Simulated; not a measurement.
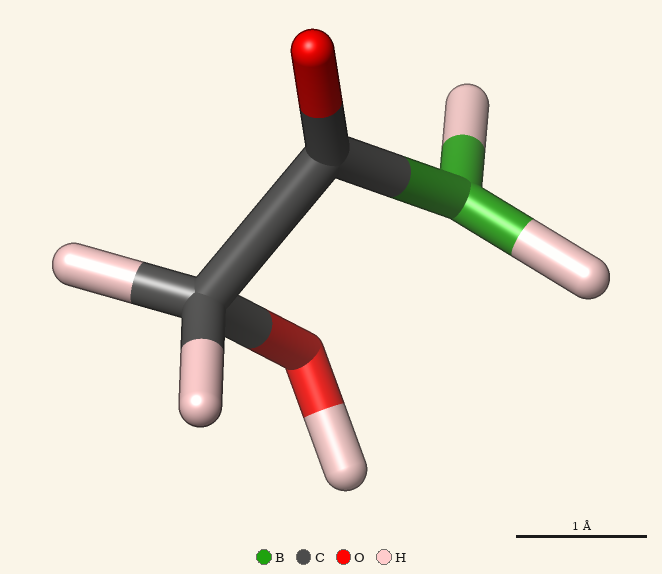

The picture shows the input geometry.

Input:

```yaml
crystal:
  periodic: [false, false, false]
  atoms:
    - {symbol: B, position_ang: [0.641454, 0.328788, -0.982346]}
    - {symbol: C, position_ang: [0.832551, -0.624372, 0.292638]}
    - {symbol: O, position_ang: [1.614173, -1.414995, 0.738847]}
    - {symbol: C, position_ang: [-0.504481, -0.193819, 0.924682]}
    - {symbol: O, position_ang: [-0.782355, 0.799871, -0.118605]}
    - {symbol: H, position_ang: [1.321442, 1.309101, -1.090867]}
    - {symbol: H, position_ang: [0.263694, -0.193609, -1.998880]}
    - {symbol: H, position_ang: [-1.266411, -0.974835, 0.943952]}
    - {symbol: H, position_ang: [-0.442845, 0.311988, 1.888530]}
    - {symbol: H, position_ang: [-1.593821, 0.600782, -0.595054]}
basis:
  gaussian: {orbitals: def2-SVP}
hamiltonian: {xc: {name: revPBE}, dispersion: d4}
md: {timestep: 0.5 fs, n_steps: 20, ensemble: nvt_nose_hoover, temperature: 1500, initial_velocities: maxwell_boltzmann, seed: 909}
```

Command:

```sh
dft run in.yaml --threads 2 --pin off --events-out ev --progress --plain --max-ram 4352MiB
```

Result (its end):

```
mean field -6916.33965100 eV, -254.1707941108 hartree, gradient 1.3e-5 eV, S^2 0.000000; 1 other end points of the search recorded, 0 dependent functions left out
the calculation of the forces begins
reference -6916.33968942 eV, -254.1707955229 hartree; 19, 19 occupied and 76, 76 virtual orbitals, 1046 factors
md step    20: t =    10.00 fs  T =   627.5 K  F+E_penalty+E_count = -6916.95102258 eV  E_kin = 0.648877 eV  conserved = -6916.30492562 eV  (32 SCF iters, 3 dispersion substeps)
Total energy: -6916.95106100 eV, -254.1932630141 hartree
Atom 0 at     0.548141     0.356505    -0.907491 Å, force     1.372920    -0.899529    -0.530427 eV/Å
Atom 1 at     0.812223    -0.591971     0.305107 Å, force     4.321186    -2.573986     0.753268 eV/Å
Atom 2 at     1.626273    -1.474100     0.737380 Å, force    -2.244126     2.362844    -1.018886 eV/Å
Atom 3 at    -0.446113    -0.160071     0.908627 Å, force    -0.385245    -0.130509     0.812181 eV/Å
Atom 4 at    -0.797550     0.813936    -0.172275 Å, force     1.783033     0.749965     2.117090 eV/Å
Atom 5 at     1.307380     1.217046    -0.999764 Å, force     0.932769     1.656899    -0.042470 eV/Å
Atom 6 at     0.476695    -0.220711    -1.924739 Å, force    -0.860058    -0.414613    -1.234348 eV/Å
Atom 7 at    -0.966171    -1.109837     0.928049 Å, force    -1.602857    -0.256380    -0.031664 eV/Å
Atom 8 at    -0.414082     0.338267     1.856362 Å, force    -0.192775     0.602950     1.121410 eV/Å
Atom 9 at    -1.525216     0.458091    -0.597123 Å, force    -3.124846    -1.097642    -1.946154 eV/Å
Dipole moment:    -1.095242     0.260117     0.139969 e Å
```

Self-consistency was reached.

Time and hardware: the run behind this (10 atoms in its input) took 36 s of wall time on 2 threads of Arm Neoverse V1. The host was shared, and the program was a development build.
